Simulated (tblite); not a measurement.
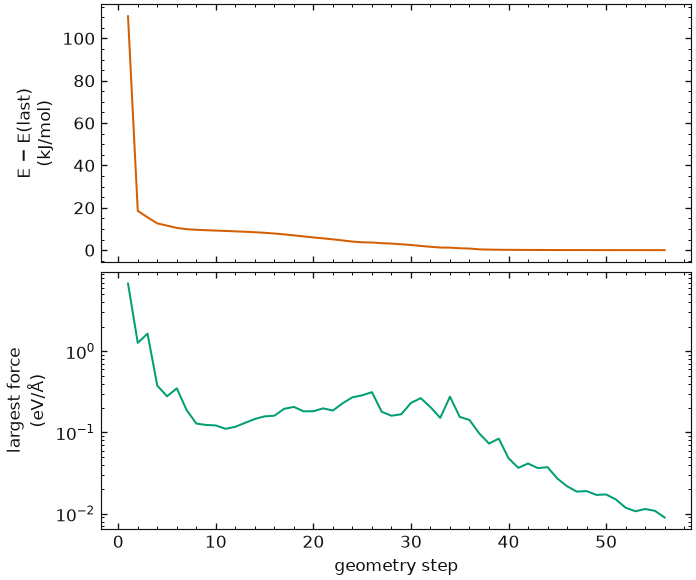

History of a geometry optimisation.

- system: C3H7NO2 (SMILES CCC[N+](=O)[O-])
- method: GFN2-xTB geometry optimisation, gas phase in tblite 0.8.0

> How did it end, and what did it gain?

The optimisation met its thresholds at geometry 56, counting the start as the first. The energy fell by about 110 kJ/mol from the first step to the last. The largest force goes from about 6.8 eV/Å at the start to 9 × 10⁻³ eV/Å at the end.
